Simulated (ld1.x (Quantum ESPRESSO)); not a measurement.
**Pseudopotential generation for promethium: TM, PBE**

Do these settings give a usable potential? It is generated, then checked for transferability, scattering, ghosts and hardness.

Program: ld1.x (Quantum ESPRESSO) 7.5. Reference atom: PBE, scalar-relativistic, spherical and spin-unpolarised. All values are calculated.

### 1 Settings

Typed settings, in words:

```
element                 : promethium (Pm, Z = 61)
type                    : norm-conserving Troullier–Martins (Kleinman–Bylander form)
frozen core             : [Kr] 4d10 5s2
valence charge          : 13
reference configuration : 4f4 5p6 5d1 6s2 6p0
partial waves           : 6s (bound): rc 3.20 bohr; 5d (bound): rc 3.35 bohr; 4f (bound): rc 1.60 bohr; 5p (bound): rc 2.40 bohr
local potential         : the p channel
core correction         : not asked for
```

An earlier all-electron run gives the scale for the radii.

All-electron outer shells of the reference configuration (PBE, scalar-relativistic, ld1.x):

```
shell  level (eV)  outermost node (bohr)  outermost maximum (bohr)
   4d     -129.31                   0.29                      0.60
   5s      -45.21                   0.70                      1.27
   5p      -25.34                   0.75                      1.44
   4f       -7.48                      –                      0.62
   6s       -3.93                   1.70                      3.54
   5d       -2.84                   0.85                      2.04
   6p       -1.34                   2.03                      4.72
```

### 2 Generating the potential

Pm.in reads:

```
 &input
   title='Pm', zed=61., rel=1, dft='PBE', iswitch=3,
   config='[Xe] 4f4 5d1 6s2 6p0',
   nld=4, rlderiv=3.65, eminld=-4.0, emaxld=5.0, deld=0.02
 /
 &inputp
   pseudotype=2, tm=.true., lloc=1,
   nlcc=.false.,
   file_pseudopw='Pm.UPF', file_wfcaegen='ae.wfc', file_wfcncgen='nc.wfc', file_beta='beta', file_chi='chi'
 /
4
6S  1  0   2.00   0.00  3.20  3.20  0.0
5D  3  2   1.00   0.00  3.35  3.35  0.0
4F  4  3   4.00   0.00  1.60  1.60  0.0
5P  2  1   6.00   0.00  2.40  2.40  0.0
 &test
   configts(1)='4f4 5p6 5d1 6s2 6p0'
 /
```

On the command line:

```sh
ld1.x < Pm.in > Pm.out
```

What the program wrote to Pm.out (without the banner and most projector matrices):

```text
     Program LD1 v.7.5
     --------------------------- All-electron run ----------------------------

     Pm
     scalar relativistic calculation

     atomic number is 61.00
     dft =PBE   lsd =0 sic =0 latt =0  beta=0.20 tr2=1.0E-14
     Exchange-correlation= PBE
                           (   1   4   3   4   0   0   0)
     mesh =1259 r(mesh) = 100.89962 a.u. xmin = -7.00 dx = 0.01250
     1 Ry =  13.60569312 eV, c = 137.03599908

     n l     nl                  e(Ry)          e(Ha)          e(eV)
     1 0     1S 1( 2.00)     -3309.6858     -1654.8429    -45030.5689
     2 0     2S 1( 2.00)      -538.5223      -269.2612     -7326.9696
     2 1     2P 1( 6.00)      -480.9335      -240.4668     -6543.4337
     3 0     3S 1( 2.00)      -117.8768       -58.9384     -1603.7952
     3 1     3P 1( 6.00)       -99.7975       -49.8988     -1357.8145
     4 0     4S 1( 2.00)       -23.8430       -11.9215      -324.4004
     4 1     4P 1( 6.00)       -17.8998        -8.9499      -243.5397
     3 2     3D 1(10.00)       -75.0258       -37.5129     -1020.7784
     5 0     5S 1( 2.00)        -3.3230        -1.6615       -45.2122
     5 1     5P 1( 6.00)        -1.8628        -0.9314       -25.3450
     4 2     4D 1(10.00)        -9.5039        -4.7520      -129.3075
     4 3     4F 1( 4.00)        -0.5497        -0.2749        -7.4792
     5 2     5D 1( 1.00)        -0.2085        -0.1042        -2.8366
     6 0     6S 1( 2.00)        -0.2889        -0.1445        -3.9313
     6 1     6P 1( 0.00)        -0.0984        -0.0492        -1.3388

     final scf error:  4.2E-15 reached in  30 iterations

     Etot =  -20040.960291 Ry,  -10020.480145 Ha, -272671.155609 eV

     Ekin =   21377.385604 Ry,   10688.692802 Ha,  290854.148303 eV
     Encl =  -48704.951213 Ry,  -24352.475606 Ha, -662664.619770 eV
     Eh   =    7743.191005 Ry,    3871.595502 Ha,  105351.480604 eV
     Exc  =    -456.585687 Ry,    -228.292844 Ha,   -6212.164745 eV

     normalization and overlap integrals

     s(1S/1S) =  1.000000  <r> =   0.0232  <r2> =    0.0007  r(max) =   0.0148
     s(2S/2S) =  1.000000  <r> =   0.0990  <r2> =    0.0116  r(max) =   0.0843
     s(2P/2P) =  1.000000  <r> =   0.0871  <r2> =    0.0093  r(max) =   0.0673
     s(3S/3S) =  1.000000  <r> =   0.2605  <r2> =    0.0775  r(max) =   0.2379
     s(3P/3P) =  1.000000  <r> =   0.2588  <r2> =    0.0776  r(max) =   0.2350
     s(4S/4S) =  1.000000  <r> =   0.5920  <r2> =    0.3953  r(max) =   0.5497
     s(4P/4P) =  1.000000  <r> =   0.6263  <r2> =    0.4460  r(max) =   0.5779
     s(3D/3D) =  1.000000  <r> =   0.2363  <r2> =    0.0657  r(max) =   0.1924
     s(5S/5S) =  1.000000  <r> =   1.4168  <r2> =    2.2563  r(max) =   1.2701
     s(5P/5P) =  1.000000  <r> =   1.6501  <r2> =    3.0906  r(max) =   1.4393
     s(4D/4D) =  1.000000  <r> =   0.6848  <r2> =    0.5437  r(max) =   0.6000
     s(4F/4F) =  1.000000  <r> =   0.9598  <r2> =    1.2156  r(max) =   0.6229
     s(5D/5D) =  1.000000  <r> =   2.8725  <r2> =   10.1134  r(max) =   2.0424
     s(6S/6S) =  1.000000  <r> =   4.1569  <r2> =   19.6114  r(max) =   3.5400
     s(6P/6P) =  1.000000  <r> =   5.7685  <r2> =   38.3161  r(max) =   4.7191

     ------------------------ End of All-electron run ------------------------

     --------------------- Generating NC pseudopotential ---------------------

      Generating local pot.: lloc=1, matching radius rcloc =   2.4000

      Wfc   6S  rcut= 3.203  Using Troullier-Martins method

      Wfc   5D  rcut= 3.367  Using Troullier-Martins method

      Wfc   4F  rcut= 1.591  Using Troullier-Martins method

     ------------------- End of pseudopotential generation -------------------

     [... the all-electron block is printed once more ...]


     Computing logarithmic derivative in   3.65244

       Warning: n=4, l=3 expected 0 nodes, found 1
       Setting wfc to zero for this iteration
       (This warning will only be printed once per wavefunction)

     Message from routine run_pseudo:
     Warning: convergence not achieved

       Warning: n=3, l=1 expected 1 nodes, found 0
       Setting wfc to zero for this iteration
       (This warning will only be printed once per wavefunction)

     Computing logarithmic derivative in   3.65244
     Computing the partial wave expansion
     R is outside the sphere for l=    0 j= 0.00
       no projector for channel:   1
     R is outside the sphere for l=    2 j= 0.00
     R is outside the sphere for l=    3 j= 0.00

     ---------------------- Testing the pseudopotential ----------------------

     Pm
     scalar relativistic calculation

     atomic number is 61.00   valence charge is 13.00
     dft =PBE   lsd =0 sic =0 latt =0  beta=0.20 tr2=1.0E-14
     mesh =1259 r(mesh) = 100.89962 xmin = -7.00 dx = 0.01250

     n l     nl             e AE (Ry)        e PS (Ry)    De AE-PS (Ry)
     4 3     4F   1( 4.00)       -0.54971       -0.54971        0.00000
     2 1     5P   1( 6.00)       -1.86282       -1.86282        0.00000
     3 2     5D   1( 1.00)       -0.20848       -0.20848        0.00000
     1 0     6S   1( 2.00)       -0.28895       -0.28895        0.00000
     3 1     6P   1( 0.00)       -0.09840       -0.09840        0.00000

     eps = 7.1E-13  iter =201

     Etot =  -20040.960291 Ry,  -10020.480145 Ha, -272671.155609 eV
     Etotps =   -96.309205 Ry,     -48.154602 Ha,   -1310.353486 eV

     Ekin =     102.877482 Ry,      51.438741 Ha,    1399.719446 eV
     Encl =    -203.135817 Ry,    -101.567909 Ha,   -2763.803591 eV
     Ehrt =      85.858573 Ry,      42.929287 Ha,    1168.165401 eV
     Ecxc =     -12.425875 Ry,      -6.212938 Ha,    -169.062643 eV
     Epseu=     -69.483568 Ry,     -34.741784 Ha,    -945.372099 eV

     ---------------------- End of pseudopotential test ----------------------
```

It took 3.3 s on 1 thread of Neoverse-V1, shared host. This counts the later configuration tests of the new file too.

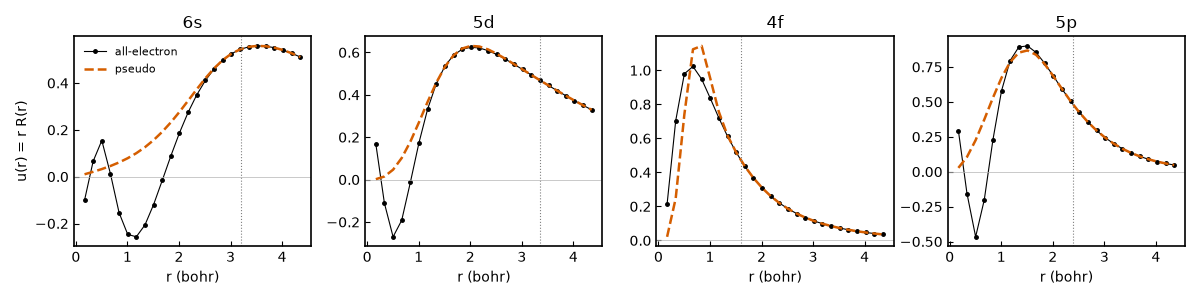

Bound waves of the atom and their pseudo partners (6s, 5d, 4f, 5p), with the matching radii dotted. The curves join 26 sampled radii, too few to resolve the innermost nodes.

### 3 Transferability test

Pm.test.in reads:

```
 &input
   title='Pm', zed=61., rel=1, dft='PBE', iswitch=2,
   config='[Xe] 4f4 5d1 6s2 6p0'
 /
 &test
   file_pseudo='Pm.UPF', nconf=8,
   configts(1)='4f4 5p6 5d1 6s2 6p0',
   configts(2)='4f5 5p6 5d0 6s2 6p0',
   configts(3)='4f5 5p6 5d0 6s1 6p0',
   configts(4)='4f5 5p6 5d0 6s0 6p0',
   configts(5)='4f4 5p6 5d0 6s2 6p0',
   configts(6)='4f5 5p6 5d0 6s1.5 6p0',
   configts(7)='4f5 5p6 5d1 6s1 6p0',
   configts(8)='4f6 5p6 5d0 6s0 6p0'
 /
```

On the command line:

```sh
ld1.x < Pm.test.in > Pm.test.out
```

Pm.test.out, the pseudopotential blocks, each with the warnings that came before it:

```text
     Warning: n=3, l=1 expected 1 nodes, found 0
     Warning: n=4, l=3 expected 0 nodes, found 1
     ---------------------- Testing the pseudopotential ----------------------

     Pm
     scalar relativistic calculation

     atomic number is 61.00   valence charge is 13.00
     dft =PBE   lsd =0 sic =0 latt =0  beta=0.20 tr2=1.0E-14
     mesh =1259 r(mesh) = 100.89962 xmin = -7.00 dx = 0.01250

     n l     nl             e AE (Ry)        e PS (Ry)    De AE-PS (Ry)
     4 3     4F   1( 4.00)       -0.54971       -0.54971        0.00000
     2 1     5P   1( 6.00)       -1.86282       -1.86282        0.00000
     3 2     5D   1( 1.00)       -0.20848       -0.20848        0.00000
     1 0     6S   1( 2.00)       -0.28895       -0.28895        0.00000
     3 1     6P   1( 0.00)       -0.09840       -0.09840        0.00000

     eps = 7.0E-15  iter =191

     Etot =  -20040.960291 Ry,  -10020.480145 Ha, -272671.155609 eV
     Etotps =   -96.309205 Ry,     -48.154602 Ha,   -1310.353486 eV

     Ekin =     102.877482 Ry,      51.438741 Ha,    1399.719446 eV
     Encl =    -203.135817 Ry,    -101.567909 Ha,   -2763.803591 eV
     Ehrt =      85.858573 Ry,      42.929287 Ha,    1168.165401 eV
     Ecxc =     -12.425875 Ry,      -6.212938 Ha,    -169.062643 eV
     Epseu=     -69.483568 Ry,     -34.741784 Ha,    -945.372099 eV

     ---------------------- End of pseudopotential test ----------------------

     ---------------------- Testing the pseudopotential ----------------------

     Pm
     [...]
     n l     nl             e AE (Ry)        e PS (Ry)    De AE-PS (Ry)
     4 3     4F   1( 5.00)       -0.15819       -0.13942       -0.01877  !
     2 1     5P   1( 6.00)       -1.66629       -1.64254       -0.02374  !
     3 2     5D   1( 0.00)       -0.13249       -0.12740       -0.00510  !
     1 0     6S   1( 2.00)       -0.26032       -0.26165        0.00132
     3 1     6P   1( 0.00)       -0.08965       -0.08965        0.00000

     eps = 7.4E-15  iter = 40

     Etot =  -20041.139296 Ry,  -10020.569648 Ha, -272673.591103 eV
     Etotps =   -96.479386 Ry,     -48.239693 Ha,   -1312.668922 eV
     dEtot_ae =      -0.179006 Ry
     dEtot_ps =      -0.170181 Ry,   Delta E=      -0.008824 Ry

     [...]
     ---------------------- End of pseudopotential test ----------------------

     ---------------------- Testing the pseudopotential ----------------------

     Pm
     [...]
     n l     nl             e AE (Ry)        e PS (Ry)    De AE-PS (Ry)
     4 3     4F   1( 5.00)       -0.59916       -0.58196       -0.01720  !
     2 1     5P   1( 6.00)       -2.11112       -2.09036       -0.02076  !
     3 2     5D   1( 0.00)       -0.53395       -0.53122       -0.00273
     1 0     6S   1( 1.00)       -0.61079       -0.61633        0.00554  !
     3 1     6P   1( 0.00)       -0.38764       -0.38764        0.00000

     eps = 6.1E-15  iter = 40

     Etot =  -20040.707645 Ry,  -10020.353822 Ha, -272667.718180 eV
     Etotps =   -96.044286 Ry,     -48.022143 Ha,   -1306.749084 eV
     dEtot_ae =       0.252646 Ry
     dEtot_ps =       0.264919 Ry,   Delta E=      -0.012272 Ry

     [...]
     ---------------------- End of pseudopotential test ----------------------

     ---------------------- Testing the pseudopotential ----------------------

     Pm
     [...]
     n l     nl             e AE (Ry)        e PS (Ry)    De AE-PS (Ry)
     4 3     4F   1( 5.00)       -1.11651       -1.09472       -0.02179  !
     2 1     5P   1( 6.00)       -2.62929       -2.60875       -0.02054  !
     3 2     5D   1( 0.00)       -0.99993       -0.99895       -0.00098
     1 0     6S   1( 0.00)       -0.99884       -1.00984        0.01100  !
     3 1     6P   1( 0.00)       -0.71435       -0.21431       -0.50005  !

     eps = 4.4E-15  iter = 14

     Etot =  -20039.903542 Ry,  -10019.951771 Ha, -272656.777802 eV
     Etotps =   -95.232006 Ry,     -47.616003 Ha,   -1295.697446 eV
     dEtot_ae =       1.056749 Ry
     dEtot_ps =       1.077199 Ry,   Delta E=      -0.020450 Ry

     [...]
     ---------------------- End of pseudopotential test ----------------------

     Warning: convergence not achieved
     ---------------------- Testing the pseudopotential ----------------------

     Pm
     [...]
     n l     nl             e AE (Ry)        e PS (Ry)    De AE-PS (Ry)
     4 3     4F   1( 4.00)       -1.17081       -1.17797        0.00716  !
     2 1     5P   1( 6.00)       -2.46864       -2.47275        0.00411
     3 2     5D   1( 0.00)       -0.73773       -0.73898        0.00125
     1 0     6S   1( 2.00)       -0.72188       -0.72050       -0.00138
     3 1     6P   1( 0.00)       -0.46059       -0.13818       -0.32241  !

     eps = 2.8E-11  iter =201

     Etot =  -20040.497911 Ry,  -10020.248956 Ha, -272664.864612 eV
     Etotps =   -95.846209 Ry,     -47.923104 Ha,   -1304.054107 eV
     dEtot_ae =       0.462380 Ry
     dEtot_ps =       0.462996 Ry,   Delta E=      -0.000616 Ry

     [...]
     ---------------------- End of pseudopotential test ----------------------

     ---------------------- Testing the pseudopotential ----------------------

     Pm
     [...]
     n l     nl             e AE (Ry)        e PS (Ry)    De AE-PS (Ry)
     4 3     4F   1( 5.00)       -0.36809       -0.35040       -0.01769  !
     2 1     5P   1( 6.00)       -1.87832       -1.85607       -0.02225  !
     3 2     5D   1( 0.00)       -0.32406       -0.31998       -0.00409
     1 0     6S   1( 1.50)       -0.42999       -0.43318        0.00320
     3 1     6P   1( 0.00)       -0.23267       -0.23267        0.00000

     eps = 9.4E-15  iter = 33

     Etot =  -20040.967306 Ry,  -10020.483653 Ha, -272671.251053 eV
     Etotps =   -96.306221 Ry,     -48.153111 Ha,   -1310.312893 eV
     dEtot_ae =      -0.007015 Ry
     dEtot_ps =       0.002984 Ry,   Delta E=      -0.009999 Ry

     [...]
     ---------------------- End of pseudopotential test ----------------------

     ---------------------- Testing the pseudopotential ----------------------

     Pm
     [...]
     n l     nl             e AE (Ry)        e PS (Ry)    De AE-PS (Ry)
     4 3     4F   1( 5.00)       -0.08121       -0.06560       -0.01561  !
     2 1     5P   1( 6.00)       -1.58756       -1.56879       -0.01877  !
     3 2     5D   1( 1.00)       -0.08851       -0.08706       -0.00145
     1 0     6S   1( 1.00)       -0.23184       -0.23513        0.00329
     3 1     6P   1( 0.00)       -0.07681       -0.07681        0.00000

     eps = 4.5E-15  iter = 34

     Etot =  -20041.002962 Ry,  -10020.501481 Ha, -272671.736179 eV
     Etotps =   -96.337384 Ry,     -48.168692 Ha,   -1310.736878 eV
     dEtot_ae =      -0.042671 Ry
     dEtot_ps =      -0.028179 Ry,   Delta E=      -0.014492 Ry

     [...]
     ---------------------- End of pseudopotential test ----------------------

     ---------------------- Testing the pseudopotential ----------------------

     Pm
     [...]
     n l     nl             e AE (Ry)        e PS (Ry)    De AE-PS (Ry)
     4 3     4F   1( 6.00)       -0.23252       -0.22630       -0.00623  !
     2 1     5P   1( 6.00)       -1.85144       -1.84217       -0.00927  !
     3 2     5D   1( 0.00)       -0.39225       -0.40143        0.00918  !
     1 0     6S   1( 0.00)       -0.52305       -0.53631        0.01326  !
     3 1     6P   1( 0.00)       -0.32756       -0.32756        0.00000

     eps = 3.4E-15  iter = 14

     Etot =  -20040.539892 Ry,  -10020.269946 Ha, -272665.435788 eV
     Etotps =   -95.849762 Ry,     -47.924881 Ha,   -1304.102450 eV
     dEtot_ae =       0.420399 Ry
     dEtot_ps =       0.459443 Ry,   Delta E=      -0.039044 Ry

     [...]
     ---------------------- End of pseudopotential test ----------------------
```

Energies count from the reference configuration 4f4 5p6 5d1 6s2 6p0; the error is all-electron less pseudo. A star marks tests that logged a warning.

| valence configuration | charge | ΔE all-electron (eV) | error AE − PS (meV) |
| --- | --- | --- | --- |
| 4f5 5p6 5d0 6s2 6p0 | 0 | -2.436 | -120 |
| 4f5 5p6 5d0 6s1 6p0 | +1 | 3.437 | -167 |
| 4f5 5p6 5d0 6s0 6p0 | +2 | 14.378 | -278 |
| 4f4 5p6 5d0 6s2 6p0 * | +1 | 6.291 | -8.4 |
| 4f5 5p6 5d0 6s1.5 6p0 | +0.5 | -0.095 | -136 |
| 4f5 5p6 5d1 6s1 6p0 | 0 | -0.581 | -197 |
| 4f6 5p6 5d0 6s0 6p0 | +1 | 5.720 | -531 |

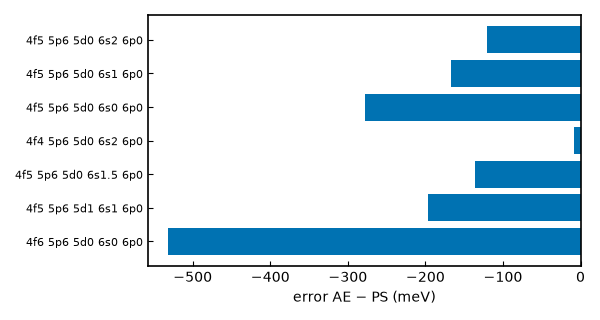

Error of the potential in each test configuration.

### 4 Does it scatter like the atom?

Taken from the files of the generation run. The phase is arctan(r·u′/u) with u = r·R, unwrapped, with energies in Ry. A pole is an energy at which the radial function vanishes at the test radius. The pseudo phase is shifted by a multiple of π to meet the all-electron one at the reference energy. Levels narrower than the energy grid can be missing from the poles. The last column is the largest difference on the grid between −1 and +1 Ry.

| channel | radius (bohr) | reference (Ry) | poles AE | poles PS | window around the reference with phases within 0.05 rad (Ry) | largest difference near zero (rad) |
| --- | --- | --- | --- | --- | --- | --- |
| s | 3.65 | -0.29 | -3.31, 0.96 | -1.40, 0.91, 3.91 | -1.3 to 1.7 | 0.008 |
| p | 3.65 | -1.86 | -1.83, 1.83 | -1.83, 1.61 | below -0.1 | 0.188 |
| d | 3.65 | -0.21 | 0.11, 3.44 | 0.11, 3.41 | the whole range | 0.000 |
| f | 3.65 | -0.55 | -0.55, 2.13 | -0.55, 2.19 | below 3.0 | 0.010 |

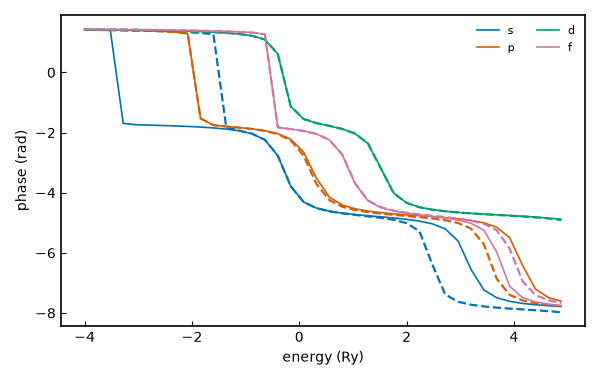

All-electron (solid) and pseudo (dashed) phases against energy.

### 5 Plane-wave convergence, by spherical Bessel functions

This step uses the generator's waves and projectors in a separate script. Basis: spherical Bessel functions vanishing at 20 bohr, q² up to the cutoff; potential fixed at the reference.

All-electron valence levels (Ry): 6s -0.2889, 5d -0.2085, 4f -0.5497, 5p -1.8628, 6p -0.0984. The lowest levels of each channel (Ry) by cutoff; the last column sums, over occupied levels, occupation times the distance from the level at 400 Ry. A positive value at high cutoff is not a bound level.

```tsv
cutoff (Ry)	s #1	s #2	d #1	f #1	p #1	p #2	Σ f·Δε (mRy)
8	-1.3586	-0.2886	-0.1787	0.0934	-1.8222	-0.0957	2846.9
18	-1.4144	-0.2889	-0.2084	0.0934	-1.8607	-0.1030	2585.3
30	-1.4169	-0.2889	-0.2085	0.0934	-1.8628	-0.1031	2572.8
50	-1.4170	-0.2889	-0.2085	0.0934	-1.8628	-0.1031	2572.4
80	-1.4170	-0.2889	-0.2085	0.0705	-1.8628	-0.1031	2480.8
120	-1.4170	-0.2889	-0.2085	-0.5209	-1.8628	-0.1031	115.1
160	-1.4170	-0.2889	-0.2085	-0.5492	-1.8628	-0.1031	2.2
180	-1.4170	-0.2889	-0.2085	-0.5493	-1.8628	-0.1031	1.5
230	-1.4170	-0.2889	-0.2085	-0.5496	-1.8628	-0.1031	0.6
300	-1.4170	-0.2889	-0.2085	-0.5497	-1.8628	-0.1031	0.0
400	-1.4170	-0.2889	-0.2085	-0.5497	-1.8628	-0.1031	0.0
```

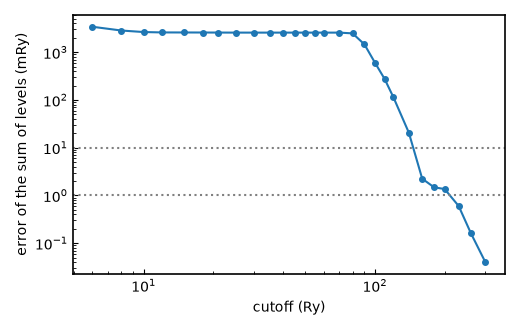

Occupation-weighted error of the valence levels against the cutoff; the dotted lines mark 10 and 1 mRy.

The sum stays within 10 mRy from 160 Ry and within 1 mRy from 230 Ry. The sum leaves out empty levels, which can need more. Ghost test: ghost state, bound below the all-electron valence or empty levels of the same l: s at -19.3 eV.

### 6 Outcome

| quantity | value |
| --- | --- |
| cutoffs for 10 and 1 mRy, occupied levels | 160 Ry and 230 Ry |
| bound ghosts | s at -19.28 eV |
| largest test error (AE − PS) | -531 meV, for 4f6 5p6 5d0 6s0 6p0 |
| largest phase difference near zero energy, channels read | 0.188 rad |

**Reading.** It has a bound ghost (s), a state that the atom doesn't have, and that rules the file out. By total energies transferability is poor: the largest error is 531 meV on 5.7 eV, for 4f6 5p6 5d0 6s0 6p0. By its cutoff, 160 Ry for the looser tolerance, it is very hard. The slowest occupied level is 4f: taken alone it needs 160 Ry to come within 1 mRy, against 25 Ry for 5p. Of the channels read, p scatters worst near zero energy, by up to 0.19 rad.
